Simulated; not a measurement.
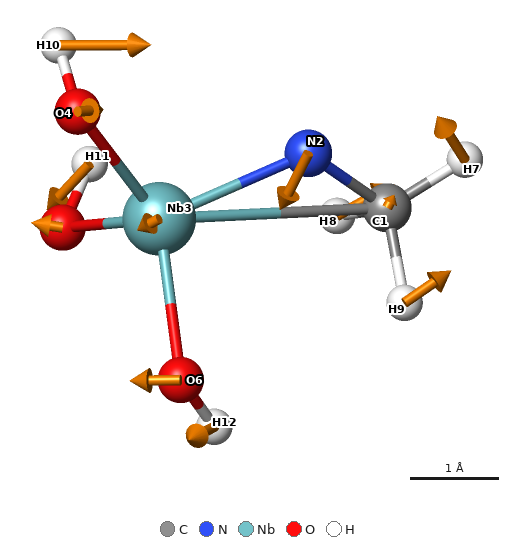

This is a relaxation of CH₆NNbO₃ (coarse preliminary run). The starting structure is drawn; orange arrows show the displacements, at their true length. The two geometries are superimposed by the best rigid fit.

A ball-and-stick model, seen at a tilt.

The start comes from a force field.

All numbers below come from RKS PBE-D4/def2-SVP. (force threshold 0.03 eV/Å; at most 200 steps)

**Atoms of which element are displaced furthest, and by how much?**

Hydrogen: up to 1.19 Å, against 0.83 Å for nitrogen.

**Describe the change and its energy.**

The largest move after the best rigid fit is that of an H atom, 1.19 Å. By element the largest moves are H 1.19 Å, N 0.83 Å, O 0.61 Å, Nb 0.34 Å, C 0.17 Å. Some distances before and after: C–Nb 2.924 → 3.192 Å, Nb–O 2.118 → 1.923 Å, N–Nb 1.911 → 1.770 Å, Nb–O 2.043 → 1.923 Å. Among the angles between lasting bonds that change: C–N–Nb 121.8° → 179.5°, Nb–O–H 99.1° → 130.5°, Nb–O–H 104.2° → 129.9°. Among other motions, groups turn about Nb–O by about 70°, Nb–O by about 60°, Nb–O by about 35°. The energy falls by 2.193 eV in 9 accepted moves (10 points after the start). The largest force component goes from 4.4 to 0.0055 eV/Å. The line search rejected the trial step at point 8 of the run, counted from 0.

Run time: the run behind this (12 atoms in its input) needed 12 s on 4 threads of Intel Xeon 6975P-C. The command was `dft run in.yaml --threads 4 --pin off --events-out ev --progress --plain --max-ram 11315MiB`. The host was shared, and the program was a development build.
